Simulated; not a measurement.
**Geometry relaxation, with input and output: ZnHBr**

System: ZnHBr, SMILES [ZnH][Br].
Method: RKS wB97X-V/def2-TZVP.

Figures and captions count atoms from 1; the log counts them from 0 in places.

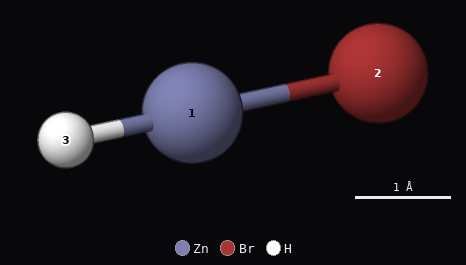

*The starting structure (ball-and-stick view, seen at a tilt; atoms are numbered from 1 in the order of the input). Sticks mark near contacts.*

Bond lengths as drawn: Br–Zn 2.25 Å and H–Zn 1.53 Å.

Input file
```yaml
crystal:
  periodic: [false, false, false]
  atoms:
    - { symbol: Zn, position_ang: [-0.194186, -0.112148, -0.118402] }
    - { symbol: Br, position_ang: [1.59622, 0.733308, 0.952531] }
    - { symbol: H, position_ang: [-1.412934, -0.68596, -0.847329] }
basis:
  gaussian: { orbitals: def2-TZVP }
hamiltonian:
  xc: { name: wB97X-V }
output:
  forces: true
relax:
  f_tol: 0.003
  max_steps: 120
```

Run as:
```bash
dft run input.yaml --threads 1 --pin off --max-ram 2560MiB --backend cpu --events-out ev --progress --plain --runs-dir out
```

Log
```
The last accepted step is kept in [file] (removed where the run ends without a failure and the disk answers)
Engine: dft, x86_64-unknown-linux-gnu
Functional definition: wB97X-V
  parameter omega = 0.3/bohr
  parameter cx = 0.167
  parameter cx1 = 0.603
  parameter cx2 = 1.194
  parameter css0 = 0.556
  parameter css1 = -0.257
  parameter cos0 = 1.219
  parameter cos1 = -1.850
  parameter b = 6.0
  parameter c = 0.01
  exchange = spin_sum(e_x_unif_sr(omega)*poly(b97_u_x, 1 - cx, cx1, cx2)) + cx*exact_x_sr(omega) + exact_x_lr(omega)
  correlation = spin_sum(e_c_pw_same_spin*poly(b97_u_same, css0, css1))
      + integral(e_c_pw_opposite_spin*poly(b97_u_opposite, cos0, cos1)) + vv10(b, c)
836 factors; integrals over basis functions are off by at most 3.9e-4 eV
167 factors; integrals over basis functions are off by at most 1.9e-5 eV
mean field evaluation 1: about -118471.4360 eV, gradient 3.0e1 eV
mean field evaluation 2: about -118471.1037 eV, gradient 5.0e1 eV
mean field evaluation 4: about -118472.7234 eV, gradient 1.2e0 eV
mean field evaluation 8: about -118472.7735 eV, gradient 2.9e-2 eV
mean field evaluation 16: about -118472.7735 eV, gradient 8.5e-5 eV
mean field -118472.77349619 eV, -4353.7941222550 hartree, gradient 8.5e-5 eV, S^2 0.000000; 0 other end points of the search recorded, 0 dependent functions left out
the calculation of the forces begins
reference -118472.77349444 eV, -4353.7941221904 hartree; 33, 33 occupied and 69, 69 virtual orbitals, 836 factors
relax step   1: F+E_penalty+E_count = -118472.77349619 eV  Δ(F+E_penalty+E_count) = +0.000e0 eV  max|allowed force component| = 1.486e-1 eV/Å  Δτ_max = 0.0000 Å  (28 SCF iters, accepted)
these checks for a lower state are left out or cut short: starts, cluster_reference, orbital_swaps, neighbouring_geometries, increment
836 factors; integrals over basis functions are off by at most 3.8e-4 eV
167 factors; integrals over basis functions are off by at most 1.9e-5 eV
mean field -118472.77547203 eV, -4353.7941948657 hartree, gradient 1.1e-5 eV, S^2 0.000000; 0 other end points of the search recorded, 0 dependent functions left out
the calculation of the forces begins
reference -118472.77547027 eV, -4353.7941948011 hartree; 33, 33 occupied and 69, 69 virtual orbitals, 836 factors
relax step   2: F+E_penalty+E_count = -118472.77547203 eV  Δ(F+E_penalty+E_count) = -1.976e-3 eV  max|allowed force component| = 3.351e-2 eV/Å  Δτ_max = 0.0104 Å  (36 SCF iters, accepted)
these checks for a lower state are left out or cut short: starts, cluster_reference, orbital_swaps, neighbouring_geometries, increment
836 factors; integrals over basis functions are off by at most 3.7e-4 eV
167 factors; integrals over basis functions are off by at most 1.9e-5 eV
mean field -118472.77556278 eV, -4353.7941982006 hartree, gradient 9.8e-6 eV, S^2 0.000000; 0 other end points of the search recorded, 0 dependent functions left out
the calculation of the forces begins
reference -118472.77556102 eV, -4353.7941981361 hartree; 33, 33 occupied and 69, 69 virtual orbitals, 836 factors
relax step   3: F+E_penalty+E_count = -118472.77556278 eV  Δ(F+E_penalty+E_count) = -9.075e-5 eV  max|allowed force component| = 6.935e-4 eV/Å  Δτ_max = 0.0026 Å  (26 SCF iters, accepted)
836 factors; integrals over basis functions are off by at most 3.7e-4 eV
167 factors; integrals over basis functions are off by at most 1.9e-5 eV
mean field evaluation 32: about -118472.7271 eV, gradient 2.7e-1 eV
```

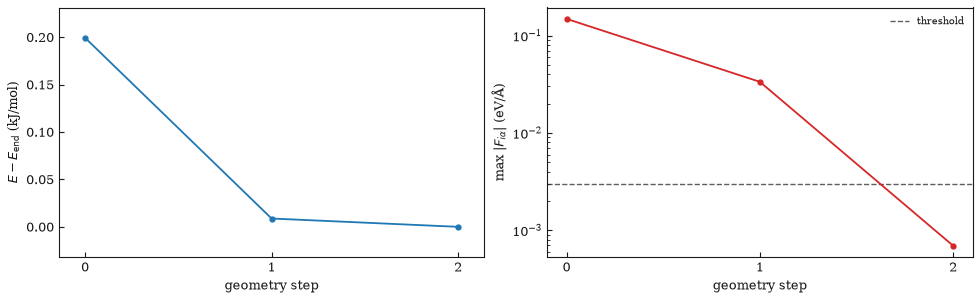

*Progress of the relaxation, step by step (the first geometry is step 0 here and step 1 in the log).*

After 2 geometry steps the energy has fallen by 0.20 kJ/mol. Largest force component: 0.15 eV/Å at the start, 0.00069 eV/Å at the end. The atom that moves furthest after the best rigid fit is Br2 (0.013 Å). By element the largest moves are Br 0.013 Å, H 0.011 Å, Zn 0.002 Å. Among the contacts that change: Zn1–Br2 2.251 → 2.237 Å, Zn1–H3 1.532 → 1.522 Å. (Atoms are counted from 1 in the order of the input.)

```
mean field -118472.77556278 eV, -4353.7941982006 hartree, gradient 9.8e-6 eV, S^2 0.000000; 1 other end points of the search recorded, 0 dependent functions left out
the calculation of the forces begins
reference -118472.77556102 eV, -4353.7941981361 hartree; 33, 33 occupied and 69, 69 virtual orbitals, 836 factors
Total energy: -118472.77556102 eV, -4353.7941981361 hartree
Atom 0 at    -0.193271    -0.111084    -0.117829 Å, force    -0.000694    -0.000232    -0.000411 eV/Å
Atom 1 at     1.586103     0.728283     0.946469 Å, force     0.000514     0.000204     0.000306 eV/Å
Atom 2 at    -1.403731    -0.681999    -0.841840 Å, force     0.000180     0.000028     0.000105 eV/Å
Dipole moment:    -0.264910    -0.124986    -0.158452 e Å
```

Trajectory as extended XYZ (Å, eV, eV/Å), 3 frames, from step=1 to step=3
```
3
Properties=species:S:1:pos:R:3:forces:R:3 step=1 energy=-118472.77350
Zn   -0.1942   -0.1121   -0.1184    0.0337   0.0179   0.0202
Br    1.5962    0.7333    0.9525   -0.1485  -0.0709  -0.0889
H    -1.4129   -0.6860   -0.8473    0.1149   0.0530   0.0687
3
Properties=species:S:1:pos:R:3:forces:R:3 step=2 energy=-118472.77547
Zn   -0.1930   -0.1111   -0.1177   -0.0109  -0.0045  -0.0065
Br    1.5880    0.7292    0.9476   -0.0226  -0.0109  -0.0135
H    -1.4059   -0.6829   -0.8431    0.0335   0.0154   0.0200
3
Properties=species:S:1:pos:R:3:forces:R:3 step=3 energy=-118472.77556
Zn   -0.1933   -0.1111   -0.1178   -0.0007  -0.0002  -0.0004
Br    1.5861    0.7283    0.9465    0.0005   0.0002   0.0003
H    -1.4037   -0.6820   -0.8418    0.0002   0.0000   0.0001
```

Summary

```tsv
quantity	value
outcome	converged
total energy	−118472.7756 eV
mean-field energy	−118472.7756 eV
largest force (length of the vector) at the end	0.001 eV/Å
hardware	1 thread of Intel Xeon (Granite Rapids), 192 GiB of memory available, shared host
wall time	23 s
peak memory	0.27 GiB
```
